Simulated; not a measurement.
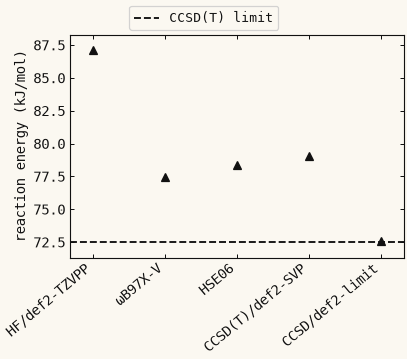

Electronic reaction energy of GeH₂SCl₂ ([SH][GeH]([Cl])[Cl]) + CH₄ (C) → CH₅ClGeS ([CH3][GeH]([SH])[Cl]) + HCl (Cl) (SMILES in brackets) at several levels (functionals in def2-TZVPP unless a basis is named), isolated molecules at PBE0-D4 triple-zeta geometries, minima by their frequencies, no zero-point or thermal terms. The line is frozen-core CCSD(T) at the basis limit (MP2 extrapolated from triple and quadruple zeta, plus CCSD(T) less MP2 in a smaller set). No dispersion term is added to HSE06. The distance of CCSD(T)/def2-SVP to the limit includes basis error.

Which level comes closest to the line (CCSD(T) limit), and which misses most?

Closest CCSD/def2-limit (72.6 kJ/mol), against 72.5 kJ/mol; farthest HF/def2-TZVPP (87.1 kJ/mol).

Give the values.

| level | kJ/mol | less CCSD(T) limit |
| --- | --- | --- |
| HF/def2-TZVPP | 87.1 | 14.6 |
| ωB97X-V | 77.4 | 4.9 |
| HSE06 | 78.3 | 5.8 |
| CCSD(T)/def2-SVP | 79.0 | 6.5 |
| CCSD/def2-limit | 72.6 | 0.1 |
| CCSD(T) limit | 72.5 | 0.0 |

Note: no scalar relativity up to krypton; outer-core shells are correlated without core-valence functions, which makes the correlated values less sure.
